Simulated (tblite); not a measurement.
## Frequency calculation, with input and output: CH4AlNO2

The run: frequency calculation of CH4AlNO2. Method and program: GFN2-xTB, R-SCC (tblite 0.8.0).

The geometry was optimised with GFN2-xTB.

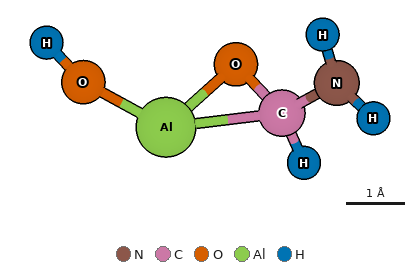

**Figure 1.** The structure as given in the input (ball-and-stick view, seen at a tilt). Sticks mark near contacts. Bond lengths as drawn: Al–C 2.06 Å, Al–O 1.65 to 1.87 Å, C–H 1.09 Å, C–N 1.37 Å, C–O 1.33 Å, H–N 1.01 Å and H–O 0.95 Å.

**Results in brief**

```json
{"quantity": "outcome", "value": "converged"}
{"quantity": "total energy", "value": "−16.316678 hartree"}
{"quantity": "basis functions", "value": "29"}
{"quantity": "largest force", "value": "0.002 eV/Å"}
{"quantity": "HOMO", "value": "−8.38 eV"}
{"quantity": "LUMO", "value": "−7.32 eV"}
{"quantity": "zero-point energy", "value": "0.056801 hartree"}
{"quantity": "dipole moment", "value": "3.23 D"}
{"quantity": "wavenumbers, lowest and highest", "value": "63 and 3699 cm⁻¹"}
{"quantity": "hardware", "value": "1 thread of AMD EPYC (Zen 3), 189 GiB of memory available, shared host"}
{"quantity": "wall time", "value": "1.2 s"}
{"quantity": "peak memory", "value": "0.067 GiB"}
```

**Input (script.py)**
```python
"""GFN2-xTB harmonic vibrations"""
import json
import numpy as np
from tblite.interface import Calculator
from tblite.interface import symbols_to_numbers
from ase.data import atomic_masses

symbols = list(map(str, np.loadtxt("molecule.xyz", skiprows=2, usecols=0, dtype=str, ndmin=1)))
numbers = np.array(symbols_to_numbers(symbols))
positions = np.loadtxt("molecule.xyz", skiprows=2, usecols=(1, 2, 3), ndmin=2) / 0.52917721

calculator = Calculator("GFN2-xTB", numbers, positions, charge=0, uhf=0)
calculator.set("verbosity", 0)
calculator.set("accuracy", 0.01)
res = calculator.singlepoint()
h = 0.005  # bohr
n = positions.size
H, D = np.zeros((n, n)), np.zeros((n, 3))
for a in range(n):
    g, d = [], []
    for sign in (1, -1):
        x = positions.ravel().copy()
        x[a] += sign * h
        calculator.update(x.reshape(-1, 3))
        y = calculator.singlepoint()
        g.append(y.get('gradient').ravel())
        d.append(y.get('dipole'))
    H[a], D[a] = (g[0] - g[1]) / (2 * h), (d[0] - d[1]) / (2 * h)
mass = np.repeat(atomic_masses[numbers], 3)
H = (H + H.T) / 2 / np.sqrt(np.outer(mass, mass))
# project out translations and rotations
com = positions - atomic_masses[numbers] @ positions / atomic_masses[numbers].sum()
T = [np.tile(v, len(numbers)) for v in np.eye(3)] + [np.cross(com, v).ravel() for v in np.eye(3)]
U, sv, _ = np.linalg.svd((np.array(T) * np.sqrt(mass)).T)
Q = U[:, (sv > 1e-3 * sv.max()).sum():]
w, V = np.linalg.eigh(Q.T @ H @ Q)
freq = np.sign(w) * np.sqrt(np.abs(w)) * 5140.487
inten = (((Q @ V).T / np.sqrt(mass)) @ D) ** 2
inten = inten.sum(axis=1) * 974.88
print(f"E = {res.get('energy'):.8f} Eh, max gradient {np.abs(res.get('gradient')).max():.2e} Eh/bohr")
print("mode   frequency/cm^-1   IR/(km/mol)")
for i, (v, s) in enumerate(zip(freq, inten), 1):
    print(f"{i:4d} {v:14.2f} {s:14.3f}")
zpe = freq[freq > 0].sum() / 2 / 219474.63
print(f"imaginary modes: {(freq < -10).sum()}, zero-point energy {zpe:.6f} Eh = {zpe * 627.5095:.4f} kcal/mol")
out = {k: np.asarray(res.get(k)).tolist() for k in ("energy", "gradient", "charges", "dipole", "orbital-energies", "orbital-occupations")}
out.update(symbols=symbols, positions=(positions * 0.529177210903).tolist(), frequencies=freq.tolist(), intensities=inten.tolist(), zpe=zpe)
json.dump(out, open("results.json", "w"))
```

**File molecule.xyz**
```
9

N     -0.183943     0.497047     1.699999
C     -0.403512    -0.416743     0.702794
O      0.660211    -0.877725     0.050763
Al    -0.393362    -0.215724    -1.348760
O      0.562607     0.054338    -2.669131
H      0.584170     1.133576     1.561077
H     -0.965987     0.841074     2.229737
H     -1.206691    -1.106344     0.977574
H      1.346518     0.090512    -3.204053
```

Run as:
```bash
python script.py
```

**Output**
```
E = -16.31667767 Eh, max gradient 2.78e-05 Eh/bohr
mode   frequency/cm^-1   IR/(km/mol)
   1          62.82          2.970
   2         120.67         16.542
   3         198.72         11.625
   4         293.87         19.378
   5         353.45        102.316
   6         408.89         97.323
   7         443.03        135.073
   8         459.54         26.775
   9         471.37         75.942
  10         600.96        355.780
  11         870.52         62.862
  12         883.35        284.766
  13         975.62         43.276
  14        1161.13        134.955
  15        1272.07         98.763
  16        1343.29        109.080
  17        1477.97        197.243
  18        2849.19         46.923
  19        3459.53         26.055
  20        3527.39          3.873
  21        3699.30          9.516
imaginary modes: 0, zero-point energy 0.056801 Eh = 35.6431 kcal/mol
```

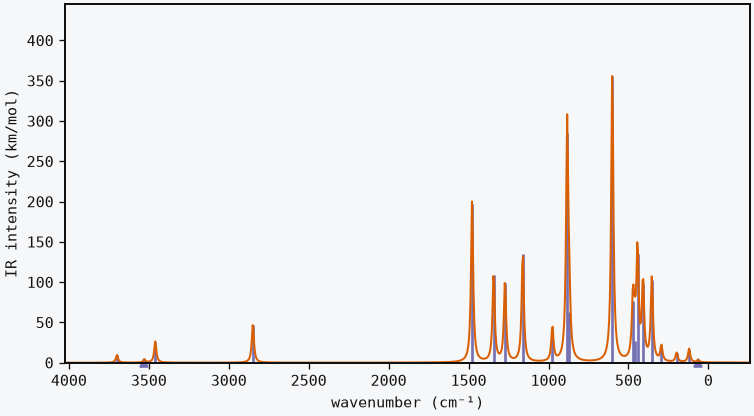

**Figure 2.** Harmonic infrared spectrum, unscaled: sticks (degenerate modes added up, dark ones marked on the axis) with a Lorentzian envelope of 16 cm⁻¹ full width, scaled to the tallest stick. 21 modes from 63 to 3699 cm⁻¹, none imaginary. The strongest line is at 601 cm⁻¹ (356 km/mol).

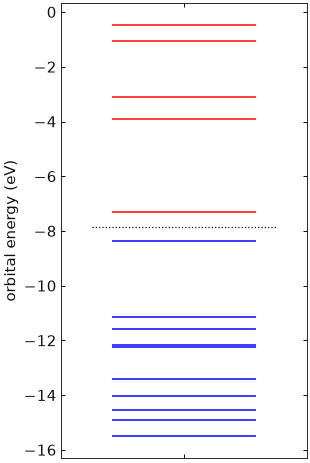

**Figure 3.** Orbital energies near the frontier; the dotted line parts filled from empty levels, and levels within 0.02 eV of each other stand side by side. Highest filled −8.38 eV, lowest empty −7.32 eV, 1.06 eV apart.
